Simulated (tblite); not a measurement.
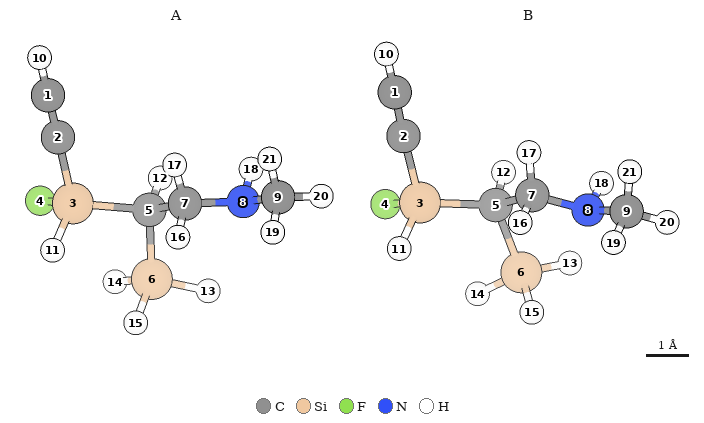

Two geometries of C5H12FNSi2, drawn at one scale. One is the start of a relaxation, the other its converged end. Style: ball-and-stick. Shown from a free direction.

Computed with tblite, GFN2-xTB geometry optimisation, gas phase. 

Question: Which one is relaxed?

Answer: Structure B is the relaxed one. H15 moves most after the best rigid fit: 1.12 Å. Largest moves by element: H 1.12 Å, Si 0.46 Å, C 0.36 Å, N 0.27 Å, F 0.21 Å. Some distances before and after: Si6–N8 3.380 → 2.740 Å, Si3–Si6 2.910 → 3.229 Å, C5–Si6 1.873 → 1.916 Å, C2–Si3 1.893 → 1.851 Å. Among the angles between lasting bonds that change: Si3–C5–Si6 101.0° → 116.1°, Si6–C5–C7 115.6° → 105.5°, F4–Si3–H11 110.1° → 105.2°. Among other motions, groups turn about C5–C7 by about 20°, C5–Si6 by about 20°. The energy falls by 0.324 eV in 141 geometry steps.

Cost: the GFN2-xTB geometry optimisation behind this (21 atoms in its input) took 2.3 s on one thread of Arm Neoverse N1, with a peak memory of 0.18 GiB. The host was shared with other jobs, which can slow a run.
